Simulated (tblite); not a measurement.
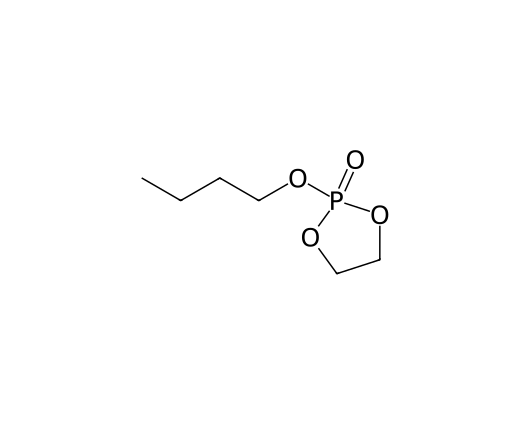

The picture comes from a calculation with tblite.

2D structure.

Question: Transcribe the drawing into SMILES.

Answer: CCCCOP1(=O)OCCO1

Question: Give the formula, hydrogens included.

Answer: C6H13O4P.

Question: An optimisation with GFN2-xTB gave a structure of which point group?

Answer: C1. Other conformers may differ.

The GFN2-xTB harmonic vibrations run behind this (24 atoms in its input) took 1.1 s (wall time) on one thread of Arm Neoverse V2, with a peak memory of 0.18 GiB. The host was shared with other jobs.
